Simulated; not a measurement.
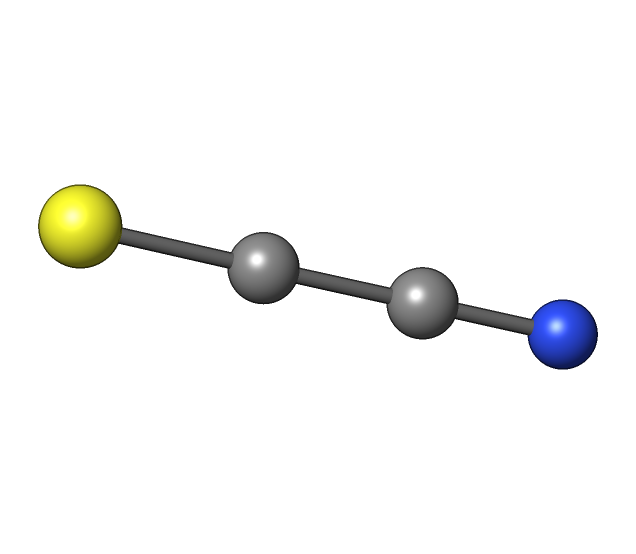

Rendered structure (ball-and-stick style). Colours: nitrogen blue, carbon grey, sulfur yellow.

The species is neutral and a spin doublet. The computed structure is the end point of a PBE0-D4/def2-TZVP optimisation. No frequency run is at hand to confirm it as a minimum.

Q: What is the molecular formula?

A: C2NS, 4 atoms: 2 carbon, 1 nitrogen and 1 sulfur.

Q: Count the bonded pairs by element.

A: 1 C–N, 1 C–C, 1 C–S. Sticks follow a distance rule.

Q: What is the point group of this geometry?

A: C∞v.

Q: How many sets of symmetry-equivalent atoms are there?

A: 4: 1 N, 1 C, 1 C, 1 S.

Time and hardware: the PBE0-D4/def2-TZVP run behind this (4 atoms in its input) needed 2.8 min on 2 threads of Arm Neoverse V2. The host was shared, and the program was a development build.
